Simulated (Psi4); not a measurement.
**DSD-PBEP86/6-31G(d) (density fitting for correlation, spherical functions) run of Si2NH6Cl (SMILES N[SiH]([SiH3])Cl)**

Aim: the energy change on altering one bond length of Si2NH6Cl at DSD-PBEP86/6-31G* (density fitting for correlation, spherical functions), from 2 runs. 

Program for the calculation: Psi4 1.11.

3 further runs of the same task are left out: 1 that didn't finish, 2 set aside as unsound or not needed. Runs told in other sessions of the task aren't counted.

**1. The molecule**

Si2NH6Cl: 10 atoms, total charge 0, spin state singlet. SMILES: `N[SiH]([SiH3])Cl`. The shape is that of a PBE0-D4/def2-TZVP optimisation. This is one conformer, not always the lowest.

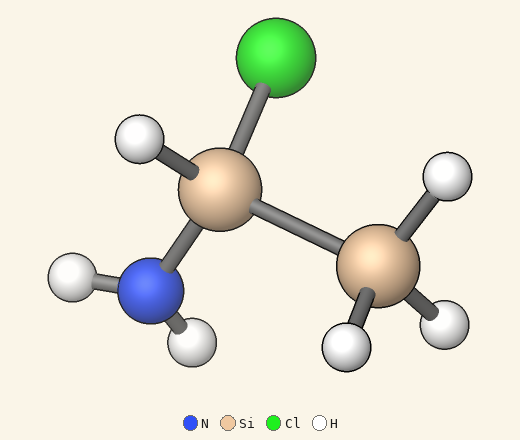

Viewed from a chosen angle; nitrogen blue, silicon light orange, chlorine green, hydrogen white.

**2. The energy at DSD-PBEP86/6-31G(d) (density fitting for correlation, spherical functions)**

The input, clh6nsi2.py:

```python
import psi4

psi4.set_memory('2200 MB')
psi4.set_num_threads(1)
psi4.set_output_file('output.dat', False)

mol = psi4.geometry("""
N     -0.500400     1.640400    -0.476600
Si    -0.088700     0.024400    -0.834700
Si     0.678000    -1.030800     1.103600
Cl    -1.669600    -1.135800    -1.538400
H     -1.066800     1.857300     0.327900
H     -0.657600     2.302300    -1.220500
H      0.889100     0.060000    -1.948200
H      0.872200    -2.482600     0.855100
H     -0.336100    -0.853800     2.179500
H      1.962900    -0.432600     1.555400
units angstrom
symmetry c1
no_reorient
no_com
""")

psi4.set_options({
    'basis': '6-31G*',
    'puream': True,
    'e_convergence': 1e-09,
    'd_convergence': 1e-08,
    'scf_type': 'pk',
    'dft_radial_points': 99,
    'dft_spherical_points': 590,
    'num_frozen_docc': 16,
})

energy_value = psi4.energy("dsd-pbep86")
print('E =', round(energy_value, 9))
```

Launch:

```bash
$ python clh6nsi2.py
```

output.dat:

```text
[...]
  Running in c1 symmetry.
[...]
  Nuclear repulsion =  274.285791659090762
[...]
  Multiplicity = 1
[...]
  Nalpha       = 29
  Nbeta        = 29
[...]
    Number of basis functions: 80
[...]
   @RKS iter   1: -1096.12402980632328   -4.94501e-01   5.86695e-03 ADIIS/DIIS
[...]
   @RKS iter  11: -1096.23608860684180   -4.09273e-12   3.53287e-09 DIIS
[...]
    Orbital Energies [Eh]
    ---------------------
    Doubly Occupied:
       1A   -103.642265     2A    -67.876005     3A    -67.824085
       4A    -15.127262     5A    -10.158295     6A     -7.723337
       7A     -7.719889     8A     -7.719792     9A     -5.871762
      10A     -5.830267    11A     -4.062395    12A     -4.060932
      13A     -4.060332    14A     -4.019236    15A     -4.019148
      16A     -4.018901    17A     -1.063675    18A     -0.992993
      19A     -0.696079    20A     -0.638573    21A     -0.620773
      22A     -0.524567    23A     -0.482342    24A     -0.448833
      25A     -0.444820    26A     -0.436135    27A     -0.409236
      28A     -0.377356    29A     -0.359911
[...]
  @RKS Final Energy: -1096.23608860684180
   => Energetics <=
    Nuclear Repulsion Energy =            274.2857916590907621
    One-Electron Energy =               -2062.5992478265989121
    Two-Electron Energy =                 714.5935912429364407
    DFT Exchange-Correlation Energy =     -22.5162236822699633
    Empirical Dispersion Energy =           0.0000000000000000
    VV10 Nonlocal Energy =                  0.0000000000000000
    Total Energy =                      -1096.2360886068415766
[...]
 Multipole Moments:
 ------------------------------------------------------------------------------------
     Multipole            Electronic (a.u.)      Nuclear  (a.u.)        Total (a.u.)
 ------------------------------------------------------------------------------------
 L = 1.  Multiply by 2.5417464519 to convert [e a0] to [Debye]
 Dipole X            :         41.7333113          -41.5212514            0.2120599
 Dipole Y            :         41.4178248          -40.5625933            0.8552314
 Dipole Z            :         45.6043365          -45.3065618            0.2977747
 Magnitude           :                                                    0.9300860
[...]
```

The script printed:

```text
E = -1096.474809321
```

Wall time 9.3 s (1 thread of AMD EPYC 9R45 (Zen 5), shared host); peak memory 1.3 GiB.

**3. The distorted shape**

The input, clh6nsi2.xyz:

```xyz
10
ClH6NSi2
N     -0.597501     2.366308    -0.352349
Si    -0.185801     0.750308    -0.710449
Si     0.580899    -0.304892     1.227851
Cl    -1.766701    -0.409892    -1.414149
H     -1.163901     2.583208     0.452151
H     -0.754701     3.028208    -1.096249
H      0.791999     0.785908    -1.823949
H      0.872200    -2.482600     0.855100
H     -0.433201    -0.127892     2.303751
H      1.865799     0.293308     1.679651
```

The input, run.py:

```python
import numpy as np
from ase.calculators.psi4 import Psi4
from ase.io import read

atoms = read('clh6nsi2.xyz')
calc = Psi4(atoms=atoms, method='dsd-pbep86', basis='6-31G*', memory='2200MB', num_threads=1, charge=0, multiplicity=1, label='psi4-calc')
calc.psi4.set_options({'puream': True, 'e_convergence': 1e-09, 'd_convergence': 1e-08, 'scf_type': 'pk', 'dft_radial_points': 99, 'dft_spherical_points': 590, 'num_frozen_docc': 16})
atoms.calc = calc

print(f'energy: {atoms.get_potential_energy():.6f} eV')
```

Launch:

```bash
$ python run.py
```

psi4-calc.dat:

```text
[...]
  Running in c1 symmetry.
[...]
  Nuclear repulsion =  271.850120468950649
[...]
  Multiplicity = 1
[...]
  Nalpha       = 29
  Nbeta        = 29
[...]
    Number of basis functions: 80
[...]
   @RKS iter   1: -1096.03503633002720   -5.82551e-01   5.94161e-03 DIIS/ADIIS
[...]
   @RKS iter  11: -1096.15602349744631   -4.32010e-12   3.38589e-09 DIIS
[...]
    Orbital Energies [Eh]
    ---------------------
    Doubly Occupied:
       1A   -103.645828     2A    -67.886361     3A    -67.869556
       4A    -15.134827     5A    -10.161801     6A     -7.726881
       7A     -7.723350     8A     -7.723278     9A     -5.881621
      10A     -5.867717    11A     -4.072224    12A     -4.070774
      13A     -4.070389    14A     -4.057175    15A     -4.056400
      16A     -4.056071    17A     -1.070990    18A     -0.996503
      19A     -0.697370    20A     -0.641101    21A     -0.622058
      22A     -0.530435    23A     -0.488435    24A     -0.457913
      25A     -0.446303    26A     -0.413108    27A     -0.384196
      28A     -0.377810    29A     -0.346264
[...]
  @RKS Final Energy: -1096.15602349744631
   => Energetics <=
    Nuclear Repulsion Energy =            271.8501204689506494
    One-Electron Energy =               -2057.0985277253321328
    Two-Electron Energy =                 711.5714886943446800
    DFT Exchange-Correlation Energy =     -22.4791049354093637
    Empirical Dispersion Energy =           0.0000000000000000
    VV10 Nonlocal Energy =                  0.0000000000000000
    Total Energy =                      -1096.1560234974463128
[...]
 Multipole Moments:
 ------------------------------------------------------------------------------------
     Multipole            Electronic (a.u.)      Nuclear  (a.u.)        Total (a.u.)
 ------------------------------------------------------------------------------------
 L = 1.  Multiply by 2.5417464519 to convert [e a0] to [Debye]
 Dipole X            :         -5.1083941            5.2107493            0.1023551
 Dipole Y            :         -1.3416719            2.6888555            1.3471836
 Dipole Z            :         -4.8322558            5.1351341            0.3028783
 Magnitude           :                                                    1.3845994
[...]
```

Standard output:

```text
energy: -29834.564239 eV
```

Wall time 9.3 s (1 thread of AMD EPYC 9R45 (Zen 5), shared host); peak memory 1.3 GiB.

**4. Outcome**

Level: DSD-PBEP86/6-31G* (density fitting for correlation, spherical functions), 16 core orbitals frozen.

| quantity | value |
| --- | --- |
| first shape: total energy | -1096.47481 Eh |
| first shape: HOMO energy (SCF part's orbitals) | -9.79 eV |
| first shape: LUMO energy (SCF part's orbitals) | 2.04 eV |
| first shape: HOMO–LUMO gap (SCF part's orbitals) | 11.84 eV |
| distorted shape: total energy | -1096.40002 Eh |
| distorted shape: HOMO energy (SCF part's orbitals) | -9.42 eV |
| distorted shape: LUMO energy (SCF part's orbitals) | 0.41 eV |
| distorted shape: HOMO–LUMO gap (SCF part's orbitals) | 9.83 eV |
| energy change with the Si3–H8 bond stretched from 1.486 to 2.228 Å | 2.035 eV |

What this shows: With the Si3–H8 bond stretched from 1.486 to 2.228 Å the energy rises by 2.04 eV (47 kcal/mol). The first shape isn't relaxed at this level, so the change isn't measured from a minimum.
